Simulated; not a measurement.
Al₂TlAs₃

Input file:

```
crystal:
  lattice:
    - [3.8395362731, 2.8e-09, 0.0]
    - [-1.919768139, 3.3251359499, 0.0]
    - [0.0, 0.0, 9.7274393133]
  atoms:
    - { symbol: Al, position: [0.3333333333, 0.6666666667, 0.6619591506] }
    - { symbol: Al, position: [0.6666666667, 0.3333333333, 0.3380408494] }
    - { symbol: Tl, position: [0.0, 0.0, 0.0] }
    - { symbol: As, position: [0.3333333333, 0.6666666667, 0.2104949041] }
    - { symbol: As, position: [0.6666666667, 0.3333333333, 0.7895050959] }
    - { symbol: As, position: [0.0, 0.0, 0.5] }
kpoints:
  mp_grid: { grid: [12, 12, 4] }
  band_path:
    path:
      - [0.0, 0.0, 0.0]
      - [0.5, 0.0, 0.0]
      - [0.3333333333, 0.3333333333, 0.0]
      - [0.0, 0.0, 0.5]
      - [0.5, 0.0, 0.5]
      - [0.3333333333, 0.3333333333, 0.5]
    npoints: 1
hamiltonian:
  xc: r2scan
  dispersion: rvv10
scf:
  occupations: { method: fermi_dirac, width: 0.03 }
  n_extra_bands: 5
output:
  forces: true
  stress: true
  eigenvalues: true
  write_density: true
  write_potential: true
  elf: true
  volumetric_format: npy
```

Run with:

```sh
dft run input.yaml --threads 2 --pin off --max-ram 20275MiB --backend cpu --events-out ev --progress --plain --runs-dir out
```

Below, planes, directions and counts refer to the conventional cell (a = 3.84 Å, b = 3.84 Å, c = 9.73 Å, α = 90.00°, β = 90.00°, γ = 120.00°).

Space group P-3m1; a cell that goes back to a database of computed crystals (as listed there, or changed since), not necessarily the ambient phase; started from the K2NaCl3-164 prototype, which need not be the ambient phase.

These are results of DFT, r2SCAN+rVV10, plane waves, PAW, not measurements.

In a PAW calculation such maps are meaningful between the atoms, not at the nuclei.

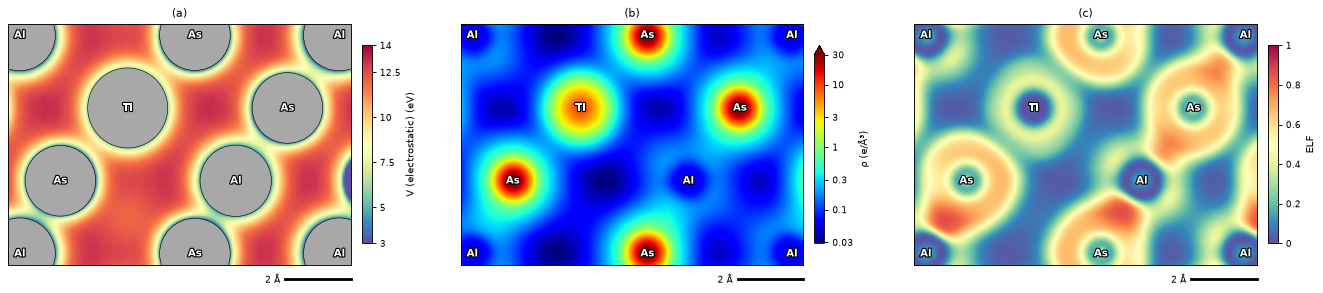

Figure 1. (a) electrostatic potential (local pseudopotential plus Hartree) felt by an electron; (b) valence electron density; (c) ELF on the (110) plane of the conventional cell. Grey discs cover the atomic cores in the potential map.

Q: What does the map show?

A: The section cuts through Al, Tl and As sites. Al–As (2.54 Å): the density is about 0.41 e/Å³ at the midpoint; the ELF peaks at about 0.85 between the atoms. Tl–As (3.02 Å): ρ at the midpoint is about 0.22 e/Å³; the ELF is about 0.30 at the midpoint. Al–As (2.72 Å): ρ at the midpoint is about 0.29 e/Å³; the ELF peaks at about 0.75 between the atoms. Between the atoms the lowest density in this plane is 0.03 e/Å³. Outside the cores the potential energy rises away from the atoms and is highest about 2.3 Å from the nearest atoms; its zero is arbitrary.

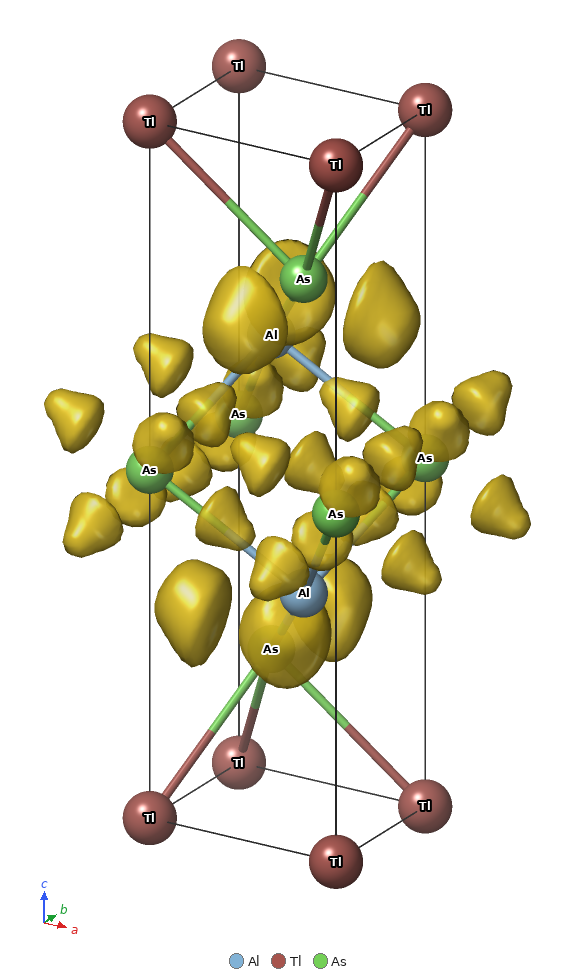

Figure 2. Isosurface of the electron localisation function at 0.7 (yellow), seen slightly off an axis. Only the valence region is drawn (cores and ρ < 0.01 e/Å³ removed). Sticks mark near contacts.

Q: Identify the bonds, lone pairs and shells in this picture.

A: The surface consists of twelve regions between bonded Al–As atoms (shared pairs), counted in one cell of 6 atoms. Regions shared between cells count once.

The r2SCAN+rVV10 single point behind this (6 atoms in its input) took 24 s (wall time) on 2 threads of AMD EPYC 7R13 (Zen 3), with a peak memory of 1.2 GiB. The host was shared, so the time is rough. The program was a development build.
